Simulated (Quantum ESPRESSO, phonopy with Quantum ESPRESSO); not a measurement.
# KNa (Pm-3m): linear response and finite displacements, part 2 of 4

Aim: phonons of KNa (Pm-3m) by perturbation theory and by displaced supercells.

Quantum ESPRESSO 7.5; DFT LDA, scalar-relativistic, plane waves, PseudoDojo norm-conserving pseudopotentials.

So far. Step 2 (A first look): No gap opens on this mesh, so smearing is kept; the start stands at -0.51 GPa. Step 5 (Self-consistent run for the response): The cell stands at -0.03 GPa, close enough for phonons. The relaxed cell has a = 4.539 Å (conventional setting).

The structure was built from a prototype and need not be the compound's stable phase.

## (6) Linear response on the mesh

Linear response treats each wavevector in the unit cell, with no supercell; the 2×2×2 mesh fixes the range of the force constants to be had.

Contents of ph.in:

```
phonons
&inputph
   prefix = 'x'
   outdir = './tmp'
   fildyn = 'x.dyn'
   tr2_ph = 1.0d-18
   alpha_mix(1) = 0.4
   nmix_ph = 8
   ldisp = .true.
   nq1 = 2
   nq2 = 2
   nq3 = 2
/
```

Started as:

```console
> OMP_NUM_THREADS=1 mpirun -n 4 ph.x -nk 4 -in ph.in > ph.out
```

Output:

```text
[banners, grids, parts of the stress and lines that vanish by symmetry left out]
[banner, memory and clock lines left out]
Program PHONON v.7.5

     ./tmp/x.save/

     IMPORTANT: XC functional enforced from input :
     Exchange-correlation= PW
                           (   1   4   0   0   0   0   0)
     Any further DFT definition will be discarded
     Please, verify this is what you really want

     G-vector sticks info

     Reading collected, re-writing distributed wavefunctions in ./tmp/

     Dynamical matrices for ( 2, 2, 2)  uniform grid of q-points
     (   4 q-points):
       N         xq(1)         xq(2)         xq(3)
       1   0.000000000   0.000000000   0.000000000
       2   0.000000000   0.000000000  -0.500000000
       3   0.000000000  -0.500000000  -0.500000000
       4  -0.500000000  -0.500000000  -0.500000000

     Number and degeneracy of irreps per q-point
       N         xq(1)         xq(2)         xq(3)   N irreps
       1   0.000000000   0.000000000   0.000000000       2
        3   3
       2   0.000000000   0.000000000  -0.500000000       4
        1   2   1   2
       3   0.000000000  -0.500000000  -0.500000000       4
        1   1   2   2
       4  -0.500000000  -0.500000000  -0.500000000       2
        3   3

     Calculation of q =    0.0000000   0.0000000   0.0000000

     phonons

     bravais-lattice index     =            1
     lattice parameter (alat)  =       8.5767  a.u.
     unit-cell volume          =     630.8905 (a.u.)^3
     number of atoms/cell      =            2
     number of atomic types    =            2
     kinetic-energy cut-off    =      76.0000  Ry
     charge density cut-off    =     304.0000  Ry
     convergence threshold     =      1.0E-18
     beta                      =       0.4000
     number of iterations used =            8
     Exchange-correlation= PW
                           (   1   4   0   0   0   0   0)

     celldm(1)=    8.57666  celldm(2)=    0.00000  celldm(3)=    0.00000
     celldm(4)=    0.00000  celldm(5)=    0.00000  celldm(6)=    0.00000

     crystal axes: (cart. coord. in units of alat)
               a(1) = (  1.0000  0.0000  0.0000 )
               a(2) = (  0.0000  1.0000  0.0000 )
               a(3) = (  0.0000  0.0000  1.0000 )

     reciprocal axes: (cart. coord. in units 2 pi/alat)
               b(1) = (  1.0000  0.0000  0.0000 )
               b(2) = (  0.0000  1.0000  0.0000 )
               b(3) = (  0.0000  0.0000  1.0000 )

     Atoms inside the unit cell:

     Cartesian axes

     site n.  atom      mass           positions (alat units)
        1  K      39.0983   tau(    1) = (    0.00000    0.00000    0.00000  )
        2  Na     22.9898   tau(    2) = (    0.50000    0.50000    0.50000  )

     Computing dynamical matrix for
                    q = (   0.0000000   0.0000000   0.0000000 )

     49 Sym.Ops. (with q -> -q+G )

     G cutoff =  566.4347  (  56619 G-vectors)     FFT grid: ( 48, 48, 48)

     number of k points=    35  Marzari-Vanderbilt smearing, width (Ry)=  0.0200

     PseudoPot. # 1 for K  read from file:
     ./pseudo/K.upf
     Pseudo is Norm-conserving + core correction, Zval =  9.0
     Using radial grid of 2170 points,  6 beta functions with:
                l(1) =   0
                l(2) =   0
                l(3) =   1
                l(4) =   1
                l(5) =   2
                l(6) =   2

     PseudoPot. # 2 for Na read from file:
     ./pseudo/Na.upf
     Pseudo is Norm-conserving, Zval =  9.0
     Using radial grid of 1968 points,  4 beta functions with:
                l(1) =   0
                l(2) =   0
                l(3) =   1
                l(4) =   1

     Mode symmetry, O_h (m-3m)  point group:

     Atomic displacements:
     There are    2 irreducible representations

     Representation     1      3 modes -  To be done

     Representation     2      3 modes -  To be done

     Alpha used in Ewald sum =   2.8000

     Representation #   1 modes #   1   2   3

     Self-consistent Calculation
      iter #   1   av.it.:   6.0
      thresh= 1.000E-02 alpha_mix =  0.400 |ddv_scf|^2 =  5.690E-07
      iter #   2   av.it.:  10.7
      thresh= 7.543E-05 alpha_mix =  0.400 |ddv_scf|^2 =  8.328E-08
      iter #   3   av.it.:  11.0
      thresh= 2.886E-05 alpha_mix =  0.400 |ddv_scf|^2 =  1.280E-09
      iter #   4   av.it.:  11.9
      thresh= 3.578E-06 alpha_mix =  0.400 |ddv_scf|^2 =  6.711E-11
      iter #   5   av.it.:  12.0
      thresh= 8.192E-07 alpha_mix =  0.400 |ddv_scf|^2 =  7.766E-13
      iter #   6   av.it.:  11.1
      thresh= 8.812E-08 alpha_mix =  0.400 |ddv_scf|^2 =  1.306E-13
      iter #   7   av.it.:  11.9
      thresh= 3.614E-08 alpha_mix =  0.400 |ddv_scf|^2 =  5.877E-16
      iter #   8   av.it.:  12.3
      thresh= 2.424E-09 alpha_mix =  0.400 |ddv_scf|^2 =  2.776E-18
      iter #   9   av.it.:  12.1
      thresh= 1.666E-10 alpha_mix =  0.400 |ddv_scf|^2 =  2.688E-19

     End of self-consistent calculation

     Convergence has been achieved

     Representation #   2 modes #   4   5   6

     Self-consistent Calculation
      iter #   1   av.it.:   5.1
      thresh= 1.000E-02 alpha_mix =  0.400 |ddv_scf|^2 =  3.774E-07
      iter #   2   av.it.:  10.5
      thresh= 6.144E-05 alpha_mix =  0.400 |ddv_scf|^2 =  1.191E-08
      iter #   3   av.it.:  10.5
      thresh= 1.091E-05 alpha_mix =  0.400 |ddv_scf|^2 =  4.509E-10
      iter #   4   av.it.:  11.9
      thresh= 2.123E-06 alpha_mix =  0.400 |ddv_scf|^2 =  4.208E-12
      iter #   5   av.it.:  11.5
      thresh= 2.051E-07 alpha_mix =  0.400 |ddv_scf|^2 =  2.333E-13
[...]
End of self-consistent calculation

     Convergence has been achieved

     Number of q in the star =    1
     List of q in the star:
          1   0.000000000   0.000000000   0.000000000

     Diagonalizing the dynamical matrix

     q = (    0.000000000   0.000000000   0.000000000 )

 **************************************************************************
     freq (    1) =       0.606717 [THz] =      20.237901 [cm-1]
     freq (    2) =       0.606717 [THz] =      20.237901 [cm-1]
     freq (    3) =       0.606717 [THz] =      20.237901 [cm-1]
     freq (    4) =       3.248902 [THz] =     108.371694 [cm-1]
     freq (    5) =       3.248902 [THz] =     108.371694 [cm-1]
     freq (    6) =       3.248902 [THz] =     108.371694 [cm-1]
 **************************************************************************

     Mode symmetry, O_h (m-3m)  point group:

     freq (   1-   3) =         20.2  [cm-1]   --> T_1u G_15  G_4- I
     freq (   4-   6) =        108.4  [cm-1]   --> T_1u G_15  G_4- I

     Calculation of q =    0.0000000   0.0000000  -0.5000000
     [... set-up and bands at k+q left out ...]

     Mode symmetry, D_4h(4/mmm) point group:

     Atomic displacements:
     There are    4 irreducible representations

     Representation     1      1 modes -  To be done

     Representation     2      2 modes -  To be done

     Representation     3      1 modes -  To be done

     Representation     4      2 modes -  To be done

     Message from routine init_vloc:
     Interpolation table for Vloc re-allocated

     Alpha used in Ewald sum =   2.8000

     Representation #   1 mode #   1

     Self-consistent Calculation

[...]
End of self-consistent calculation

     Convergence has been achieved

     Representation #   2 modes #   2   3

     Self-consistent Calculation

[...]
End of self-consistent calculation

     Convergence has been achieved

     Representation #   3 mode #   4

     Self-consistent Calculation

[...]
End of self-consistent calculation

     Convergence has been achieved

     Representation #   4 modes #   5   6

     Self-consistent Calculation

[...]
End of self-consistent calculation

     Convergence has been achieved

     Number of q in the star =    3
     List of q in the star:
          1   0.000000000   0.000000000  -0.500000000
          2   0.000000000  -0.500000000   0.000000000
          3  -0.500000000   0.000000000   0.000000000

     Diagonalizing the dynamical matrix

     q = (    0.000000000   0.000000000  -0.500000000 )

 **************************************************************************
     freq (    1) =       1.815570 [THz] =      60.560901 [cm-1]
     freq (    2) =       1.815570 [THz] =      60.560901 [cm-1]
     freq (    3) =       2.374481 [THz] =      79.204146 [cm-1]
     freq (    4) =       2.428080 [THz] =      80.992042 [cm-1]
     freq (    5) =       2.722087 [THz] =      90.799050 [cm-1]
     freq (    6) =       2.722087 [THz] =      90.799050 [cm-1]
 **************************************************************************

     Mode symmetry, D_4h(4/mmm) point group:

     freq (   1-   2) =         60.6  [cm-1]   --> E_u  X_5' M_5'
     freq (   3-   3) =         79.2  [cm-1]   --> A_1g X_1  M_1
     freq (   4-   4) =         81.0  [cm-1]   --> A_2u X_4' M_4'
     freq (   5-   6) =         90.8  [cm-1]   --> E_g  X_5  M_5

     Calculation of q =    0.0000000  -0.5000000  -0.5000000
     [... set-up and bands at k+q left out ...]

     Mode symmetry, D_4h(4/mmm) point group:

     Atomic displacements:
     There are    4 irreducible representations

     Representation     1      1 modes -  To be done

     Representation     2      1 modes -  To be done

     Representation     3      2 modes -  To be done

     Representation     4      2 modes -  To be done

     Alpha used in Ewald sum =   2.8000

     Representation #   1 mode #   1

     Self-consistent Calculation

[...]
End of self-consistent calculation

     Convergence has been achieved

     Representation #   2 mode #   2

     Self-consistent Calculation

[...]
End of self-consistent calculation

     Convergence has been achieved

     Representation #   3 modes #   3   4

     Self-consistent Calculation

[...]
End of self-consistent calculation

     Convergence has been achieved

     Representation #   4 modes #   5   6

     Self-consistent Calculation

[...]
End of self-consistent calculation

     Convergence has been achieved

     Number of q in the star =    3
     List of q in the star:
          1   0.000000000  -0.500000000  -0.500000000
          2  -0.500000000  -0.500000000   0.000000000
          3  -0.500000000   0.000000000  -0.500000000

     Diagonalizing the dynamical matrix

     q = (    0.000000000  -0.500000000  -0.500000000 )

 **************************************************************************
     freq (    1) =       0.846549 [THz] =      28.237820 [cm-1]
     freq (    2) =       0.846549 [THz] =      28.237820 [cm-1]
     freq (    3) =       1.679008 [THz] =      56.005692 [cm-1]
     freq (    4) =       2.812338 [THz] =      93.809495 [cm-1]
     freq (    5) =       3.321634 [THz] =     110.797771 [cm-1]
     freq (    6) =       3.321634 [THz] =     110.797771 [cm-1]
 **************************************************************************

     Mode symmetry, D_4h(4/mmm) point group:

     freq (   1-   2) =         28.2  [cm-1]   --> E_u  X_5' M_5'
     freq (   3-   3) =         56.0  [cm-1]   --> A_2u X_4' M_4'
     freq (   4-   4) =         93.8  [cm-1]   --> B_1u X_2' M_2'
     freq (   5-   6) =        110.8  [cm-1]   --> E_u  X_5' M_5'

     Calculation of q =   -0.5000000  -0.5000000  -0.5000000
     [... set-up and bands at k+q left out ...]

     Mode symmetry, O_h (m-3m)  point group:

     Atomic displacements:
     There are    2 irreducible representations

     Representation     1      3 modes -  To be done

     Representation     2      3 modes -  To be done

     Alpha used in Ewald sum =   2.8000

     Representation #   1 modes #   1   2   3

     Self-consistent Calculation

[...]
End of self-consistent calculation

     Convergence has been achieved

     Representation #   2 modes #   4   5   6

     Self-consistent Calculation

[...]
iter #   3   av.it.:  10.0
      thresh= 7.523E-06 alpha_mix =  0.400 |ddv_scf|^2 =  3.795E-10

      iter #   4   av.it.:  11.3
      thresh= 1.948E-06 alpha_mix =  0.400 |ddv_scf|^2 =  6.746E-12

      iter #   5   av.it.:  10.9
      thresh= 2.597E-07 alpha_mix =  0.400 |ddv_scf|^2 =  4.932E-14

      iter #   6   av.it.:  11.2
      thresh= 2.221E-08 alpha_mix =  0.400 |ddv_scf|^2 =  5.224E-15

      iter #   7   av.it.:  11.4
      thresh= 7.228E-09 alpha_mix =  0.400 |ddv_scf|^2 =  7.395E-18

      iter #   8   av.it.:  11.3
      thresh= 2.719E-10 alpha_mix =  0.400 |ddv_scf|^2 =  1.631E-18

      iter #   9   av.it.:  11.8
      thresh= 1.277E-10 alpha_mix =  0.400 |ddv_scf|^2 =  9.823E-21

     End of self-consistent calculation

     Convergence has been achieved

     Number of q in the star =    1
     List of q in the star:
          1  -0.500000000  -0.500000000  -0.500000000

     Diagonalizing the dynamical matrix

     q = (   -0.500000000  -0.500000000  -0.500000000 )

 **************************************************************************
     freq (    1) =       2.480829 [THz] =      82.751553 [cm-1]
     freq (    2) =       2.480829 [THz] =      82.751553 [cm-1]
     freq (    3) =       2.480829 [THz] =      82.751553 [cm-1]
     freq (    4) =       2.575503 [THz] =      85.909537 [cm-1]
     freq (    5) =       2.575503 [THz] =      85.909537 [cm-1]
     freq (    6) =       2.575503 [THz] =      85.909537 [cm-1]
 **************************************************************************

     Mode symmetry, O_h (m-3m)  point group:

     freq (   1-   3) =         82.8  [cm-1]   --> T_2g G_25' G_5+
     freq (   4-   6) =         85.9  [cm-1]   --> T_1u G_15  G_4-


[key lines of the parts left out:]
the Fermi energy is     2.2427 ev
```

Elapsed: 13 min, on 4 MPI ranks of Arm Neoverse V2, shared host; 53 min of CPU time.

This step gave:

| Property | Result |
| --- | --- |
| largest acoustic frequency at the zone centre before the sum rule | 20.24 cm⁻¹ |
| highest optical zone-centre mode (no LO-TO term) | 108.4 cm⁻¹ |
| lowest optical zone-centre mode | 108.4 cm⁻¹ |
| lowest mode on the q mesh (acoustic ones at the zone centre apart) | 28.24 cm⁻¹ |

Frequencies (cm⁻¹) at each irreducible wavevector; negative means imaginary. Frequencies by wavevector:

```tsv
q (fractions)	star	mode 1	mode 2	mode 3	mode 4	mode 5	mode 6
0 0 0	1	20.24	20.24	20.24	108.4	108.4	108.4
0 0 -0.5	3	60.56	60.56	79.2	80.99	90.8	90.8
0 -0.5 -0.5	3	28.24	28.24	56.01	93.81	110.8	110.8
-0.5 -0.5 -0.5	1	82.75	82.75	82.75	85.91	85.91	85.91
```

The acoustic modes at Γ come out as far as 20.2 cm⁻¹ from zero, where they should vanish, a sizeable error of basis and grid.

## (7) Fourier transform to real space

The dynamical matrices of the mesh are Fourier-transformed to force constants in real space.

Contents of q2r.in:

```
&input
   fildyn = 'x.dyn'
   zasr = 'simple'
   flfrc = 'x.fc'
/
```

Started as:

```console
> q2r.x < q2r.in > q2r.out
```

Output:

```text
[banners, grids, parts of the stress and lines that vanish by symmetry left out]
[banner, memory and clock lines left out]
Program Q2R v.7.5

  reading grid info from file x.dyn0

  reading force constants from file x.dyn1
  Dielectric Tensor not found
  nqs=            1
 q=   0.00000000  0.00000000  0.00000000
  reading force constants from file x.dyn2
  nqs=            3
 q=   0.00000000  0.00000000 -0.50000000
[...]
reading force constants from file x.dyn3
  nqs=            3
[...]
q=  -0.50000000  0.00000000 -0.50000000
  reading force constants from file x.dyn4
  nqs=            1
 q=  -0.50000000 -0.50000000 -0.50000000

      q-space grid ok, #points =    8

      fft-check success (sum of imaginary terms < 10^-12)
```

The job ended after 0.48 s (1 thread).

## (8) Interpolated phonon bands

From the force constants any wavevector is cheap; points of the mesh come back as solved, but for the sum rule and, in polar crystals, the LO-TO term at Γ; the rest is interpolation.

Contents of matdyn.in:

```
&input
   asr = 'simple'
   flfrc = 'x.fc'
   flfrq = 'x.freq'
   flvec = 'x.modes'
   q_in_band_form = .true.
   q_in_cryst_coord = .true.
/
8
  0.0000000   0.0000000   0.0000000  12  ! GAMMA
  0.0000000   0.5000000   0.0000000  12  ! X
  0.5000000   0.5000000   0.0000000  12  ! M
  0.0000000   0.0000000   0.0000000  12  ! GAMMA
  0.5000000   0.5000000   0.5000000  12  ! R
  0.0000000   0.5000000   0.0000000   1  ! X
  0.5000000   0.5000000   0.5000000  12  ! R
  0.5000000   0.5000000   0.0000000   1  ! M
```

Started as:

```console
> matdyn.x -in matdyn.in > matdyn.out
```

Output:

```text
[banner, memory and clock lines left out]
Program MATDYN v.7.5

 mass for atomic type   1 not given; uses mass from file x.fc
 mass for atomic type   2 not given; uses mass from file x.fc
     Message from routine matdyn:
     Z* not found in file x.fc, TO-LO splitting at q=0 will be absent!
     Message from routine matdyn:
     Z* not found in file x.fc, TO-LO splitting at q=0 will be absent!

Note: The following floating-point exceptions are signalling: IEEE_UNDERFLOW_FLAG
```

Elapsed: 0.47 s, on 1 thread.

Read from the output:

```
lowest frequency on the path      : 0 cm⁻¹
mean frequency                    : 74.7 cm⁻¹
Debye temperature (second moment) : 147 K
logarithmic mean frequency        : 69.1 cm⁻¹
```

Matdyn.x, sum rule simple. Phonon branches along the path, in cm⁻¹:

```tsv
point	branch 1	branch 2	branch 3	branch 4	branch 5	branch 6
Γ	0	0	0	105	105	105
X	60	60	72	81	84	84
M	12	12	56	87	108	108
Γ	0	0	0	105	105	105
R	75	75	75	86	86	86
X	60	60	72	81	84	84
jump to R	75	75	75	86	86	86
M	12	12	56	87	108	108
```

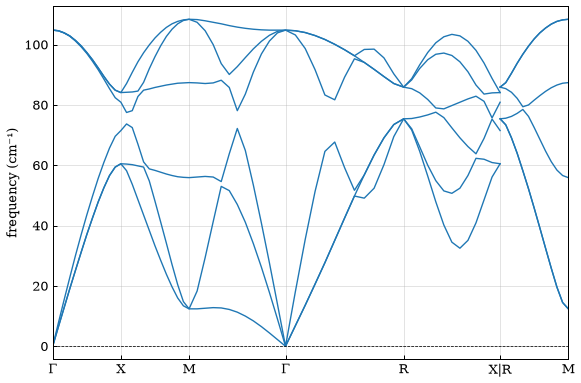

Phonon branches along the path.

Lowest modes at the softest wavevector of the mesh; phase exp(i q.(R + tau)). The modes at q = (0.000, 0.500, 0.500) (shares of kinetic energy by element, %):

```tsv
mode	frequency (cm⁻¹)	K %	Na %
1	28.2	48	52
2	28.2	48	52
3	56.0	100	0
4	93.8	0	100
5	110.8	52	48
6	110.8	52	48
```

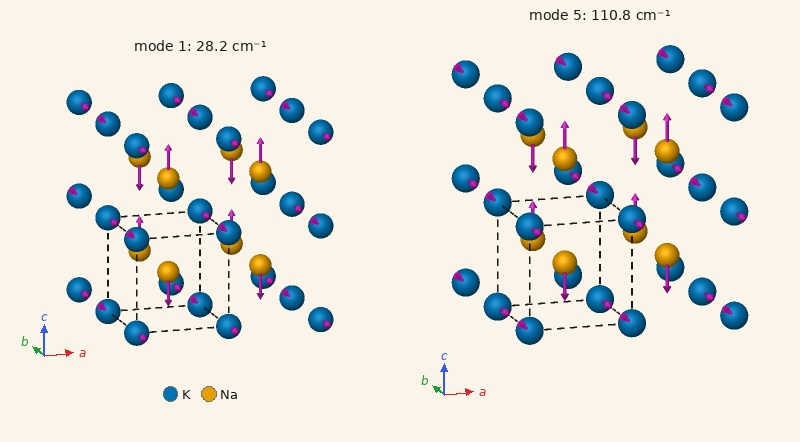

Displacement patterns of modes 1 and 5 at q = (0.000, 0.500, 0.500); arrows are exaggerated. 2×2×2 cells are drawn. Some periodic images of atoms are drawn too.

Force constants by pair (phonopy on the run's constants); pairs near half the supercell's span include their periodic images. Pair force constants, by row:

```tsv
atom	neighbour	distance (Å)	third of the trace (eV/Å²)	along the pair's line (eV/Å²)
K1	itself	0	0.7599	–
K1	Na	3.931	-0.0762	-0.2342
K1	K	4.539	-0.0737	-0.2312
K1	K	6.419	0.0251	0.0346
Na2	itself	0	0.6143	–
Na2	K	3.931	-0.0762	-0.2342
Na2	Na	4.539	0.0089	0.0725
Na2	Na	6.419	-0.0067	-0.0107
```

Harmonic mean-square displacement, third of the trace. Mean-square displacements:

```tsv
T (K)	K1 U_eq (Å²)	Na2 U_eq (Å²)
0	0.0076	0.01067
100	0.02524	0.03089
300	0.07303	0.0881
600	0.1455	0.1753
```

Mode patterns, pair constants, displacements and means over the zone were worked out by phonopy from the force constants of q2r.x.

All branches are real along the path.

## (9) Sums over the zone

Sums over the zone need many more wavevectors than were solved, so the interpolation is sampled on a dense mesh.

Contents of matdyn.in:

```
&input
   asr = 'simple'
   flfrc = 'x.fc'
   dos = .true.
   fldos = 'x.dos'
   nk1 = 10
   nk2 = 10
   nk3 = 10
   deltaE = 0.3
/
```

Started as:

```console
> matdyn.x -in matdyn.in > matdyn.out
```

Output:

```text
[banner, memory and clock lines left out]
Program MATDYN v.7.5

 mass for atomic type   1 not given; uses mass from file x.fc
 mass for atomic type   2 not given; uses mass from file x.fc
     Message from routine matdyn:
     Z* not found in file x.fc, TO-LO splitting at q=0 will be absent!

Note: The following floating-point exceptions are signalling: IEEE_UNDERFLOW_FLAG
```

Elapsed: 1.2 s, on 1 thread.

Numbers from this step:

| Item | Value |
| --- | --- |
| share of modes beyond 3i cm⁻¹ on the dense interpolated mesh | 0 |
| zero-point energy per atom | 13.15 meV |
| heat capacity at 300 K | 24.67 J/(mol atoms K) |
| vibrational entropy at 300 K | 54.48 J/(mol atoms K) |

The phonon density of states has structure finer than the step of the table below, so its rows give means over 10 cm⁻¹, whole bins alone (the curve runs from 0 to 109 cm⁻¹). Peaks (cm⁻¹: height): total 49.2: 0.0863, 61.8: 0.0832, 86.4: 0.200, 103.8: 0.222; K 49.2: 0.0507, 61.8: 0.0613, 86.4: 0.0343, 103.8: 0.106; Na 49.2: 0.0357, 86.4: 0.165, 103.8: 0.115.

Tetrahedra. The phonon density of states by wavenumber; means over each step; values in 1/cm⁻¹/cell:

```tsv
wavenumber (cm⁻¹)	total	K	Na
10	0.00378	0.00224	0.00154
20	0.0292	0.0154	0.0138
30	0.0477	0.0252	0.0226
40	0.0438	0.0239	0.0198
50	0.0630	0.0371	0.0259
60	0.0689	0.0522	0.0167
70	0.0403	0.0302	0.0101
80	0.0521	0.0109	0.0412
90	0.0946	0.0263	0.0682
100	0.137	0.0658	0.0708
```

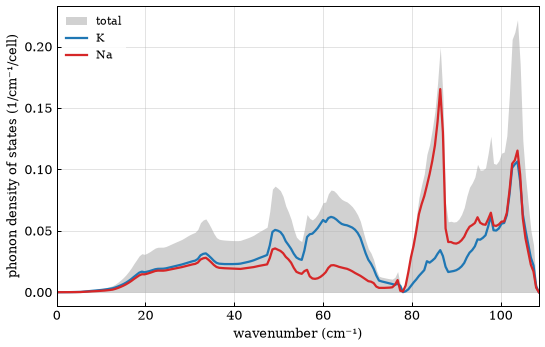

Phonon density of states, plotted against wavenumber.

Harmonic thermodynamic functions per atom, summed over the density of states scaled to three modes an atom; melting is ignored. Thermodynamic functions:

```tsv
T (K)	F_vib (meV/atom)	S (J/mol-atom/K)	C_V (J/mol-atom/K)
0	13.15	0	0
50	10.35	13.89	17.59
100	-0.81	28.12	22.67
200	-39.34	44.53	24.34
300	-90.98	54.48	24.67
400	-151.3	61.59	24.79
500	-218.1	67.13	24.84
600	-290.1	71.67	24.88
700	-366.4	75.5	24.89
800	-446.4	78.83	24.91
900	-529.7	81.76	24.91
1000	-615.8	84.39	24.92
```

At 300 K the heat capacity has reached 99 % of the Dulong-Petit value.

[end of part 2 of 4]

[Host names and launcher messages were left out of these logs when they were recorded.]

[Logs are printed without paths, hosts, clocks, repeated set-up lines and the standing remarks that a program may print on its own settings, such as how far it seeks lower states.]

[Hosts, paths, dates, database ids (printed as entryN), source tags and the programs' standing remarks are cut or masked in the printed files.]
